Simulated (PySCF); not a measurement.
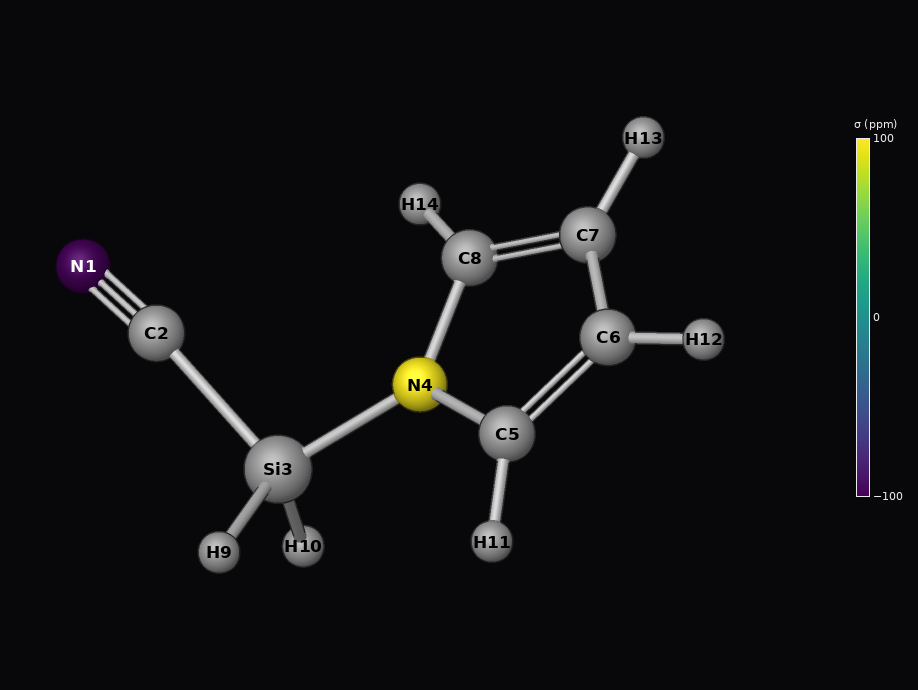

Atoms are coloured by their isotropic NMR shieldings (N only, the others grey). Geometry: a frame of a GFN2-xTB molecular-dynamics simulation, not a minimum. Level of theory: GIAO PBE0/pcSseg-1 NMR shielding, non-relativistic, gas phase (PySCF 2.14.0).

Give the isotropic NMR shieldings of the N atoms atom by atom.

```tsv
atom	σ (ppm)
N1	−98.3
N4	97.3
```

Time and hardware: the PBE0/pcSseg-1 NMR shielding run behind this (14 atoms in its input) took 55 s on one thread (processor not recorded).
